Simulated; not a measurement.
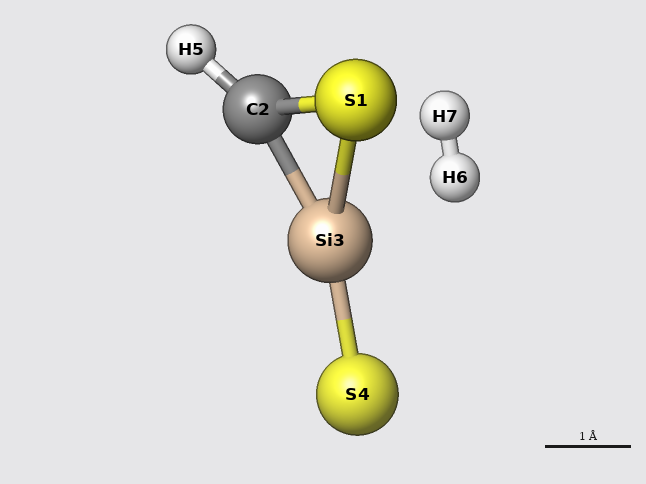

Atoms carry their numbers in the input. The species has charge +1 and is a spin singlet. The computed structure is the end point of a PBE0-D4/def2-TZVP optimisation. No frequency run is at hand to confirm it as a minimum.

List the bonds and their lengths.

```csv
bond,length (Å)
S1–C2,1.647
S1–Si3,2.206
C2–Si3,1.800
C2–H5,1.088
Si3–S4,1.901
H6–H7,0.756
```

Timing: the PBE0-D4/def2-TZVP run behind this (7 atoms in its input) needed 3.8 min of wall time on 2 threads of Arm Neoverse V1. The host was shared, so the time is rough. The program was a development build.
